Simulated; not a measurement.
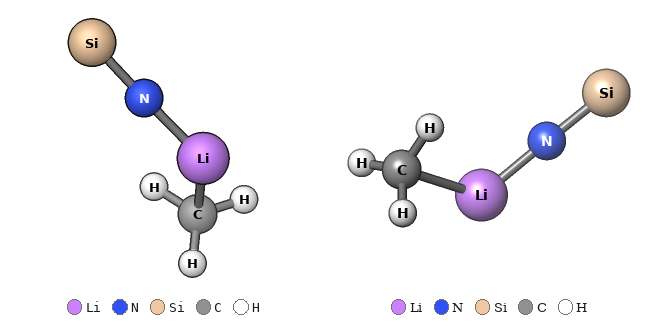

Both panels show the same species.

Charge 0, doublet. The geometry was computed by an optimisation with PBE-D4/def2-SVP. No frequency run is at hand to confirm it as a minimum.

What does the picture show?

Formula CH3LiNSi. It is an open-shell species. Coordination, clear cases only: 1 Li bent; 1 N linear.

Time and hardware: the calculation behind this (7 atoms in its input) took 84 s of wall time on 2 threads of Arm Neoverse V2. The host was shared, so the time is rough. The program was a development build.
